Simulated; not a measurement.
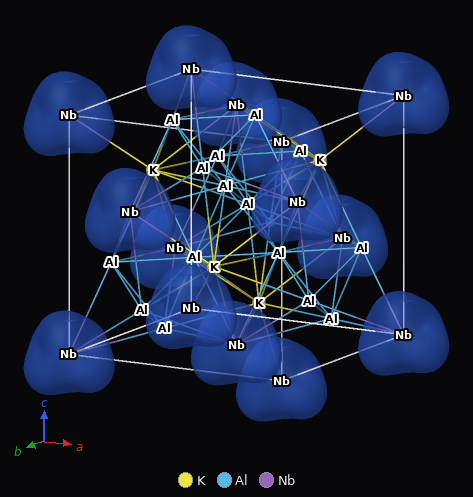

*KNbAl₄. Isosurface of the spin density at +0.04 e/Å³ (blue), seen at an oblique angle. Sticks mark near contacts.*

Space group F-43m; a structure generated by program, which may or may not match a known phase; spin-polarised.

Theory: DFT PBE, scalar-relativistic, plane waves, PAW.

In a PAW calculation such maps are meaningful between the atoms, not at the nuclei.

```
CELL_PARAMETERS angstrom
7.73075 0.00000 0.00000
0.00000 0.00000 -7.73075
0.00000 7.73075 0.00000
ATOMIC_POSITIONS crystal
K 0.75000 0.75000 0.25000
K 0.25000 0.75000 0.75000
K 0.25000 0.25000 0.25000
K 0.75000 0.25000 0.75000
Al 0.37430 0.87430 0.12570
Al 0.87430 0.87430 0.62570
Al 0.87430 0.37430 0.12570
Al 0.37430 0.37430 0.62570
Al 0.37430 0.62570 0.37430
Al 0.87430 0.62570 0.87430
Al 0.87430 0.12570 0.37430
Al 0.37430 0.12570 0.87430
Al 0.12570 0.87430 0.37430
Al 0.62570 0.87430 0.87430
Al 0.62570 0.37430 0.37430
Al 0.12570 0.37430 0.87430
Al 0.12570 0.62570 0.12570
Al 0.62570 0.62570 0.62570
Al 0.62570 0.12570 0.12570
Al 0.12570 0.12570 0.62570
Nb 0.50000 0.50000 0.00000
Nb 0.00000 0.50000 0.50000
Nb 0.00000 0.00000 0.00000
Nb 0.50000 0.00000 0.50000
```

Q: Where is the spin, and how is it ordered?

A: The largest spin moments sit on Nb: +1.1 μB (×4) in one cell of 24 atoms, with smaller moments on other sites: K (up to +0.05 μB): parallel main moments, as they must be, since the calculation's own cell holds one magnetic site. The cell of the calculation (6 atoms) carries 1.6 μB of net spin moment.

Cost: the PBE single point behind this (6 atoms in its input) took 72 s of wall time on one thread of Intel Xeon Platinum 8581C (Emerald Rapids), with a peak memory of 0.77 GiB. The command was `dft run input.yaml --threads 1 --pin off --max-ram 2560MiB --backend cpu --events-out ev --progress --plain --runs-dir out`. The host was shared, so the time is rough. The program was a development build.
